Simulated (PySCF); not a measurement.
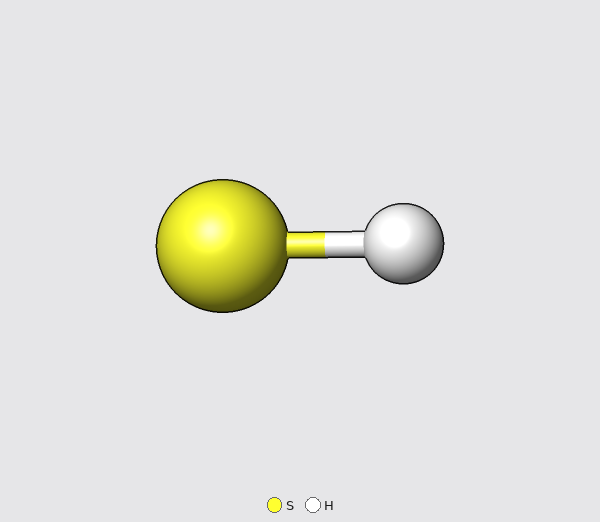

The species has charge −1 and is a spin singlet. The computed structure is the end point of a GFN2-xTB optimisation. No frequency run is at hand to confirm it as a minimum. Method: ωB97X-D/def2-SVPD, gas phase (PySCF 2.14.0).

What is the mean static polarisability?

45.5 bohr³.

Give the HOMO energy (Kohn–Sham orbital) at this level.

−1.93 eV.

Cost: the TDDFT wB97X-D/def2-SVPD run behind this (2 atoms in its input) needed 0.6 s of wall time on one thread (processor not recorded).
